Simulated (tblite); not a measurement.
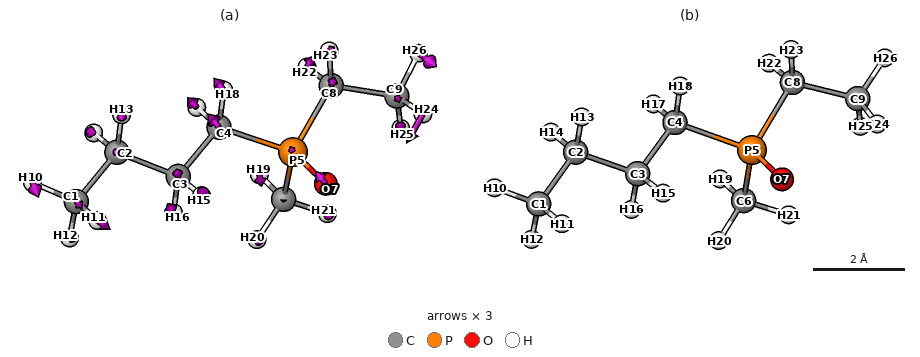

The structure of C₇H₁₇OP before (left) and after (right) a relaxation, at one scale. The purple arrows give the displacements, 3 times their true length.

A ball-and-stick model, seen at a tilt.

These are results of tblite 0.8.0, GFN2-xTB geometry optimisation, gas phase, not measurements. 

Question: What changed between the two?

Answer: The energy falls by 5.22 kcal/mol in 65 geometry steps. The largest move after the best rigid fit is that of H24, 0.25 Å. Largest moves by element: H 0.25 Å, C 0.15 Å, O 0.13 Å, P 0.05 Å. Near-neighbour distances that change, for instance: P5–C8 1.786 → 1.847 Å, C4–P5 1.786 → 1.844 Å, P5–O7 1.513 → 1.469 Å, C2–C3 1.508 → 1.527 Å. Among the angles between lasting bonds that change: C3–C4–P5 114.8° → 109.6°, P5–C8–C9 114.0° → 110.0°, C9–C8–H22 108.8° → 111.6°.

Cost: the GFN2-xTB geometry optimisation behind this (26 atoms in its input) took 0.64 s of wall time on one thread of Arm Neoverse V1, with a peak memory of 0.18 GiB. The host was shared with other jobs, which can slow a run.
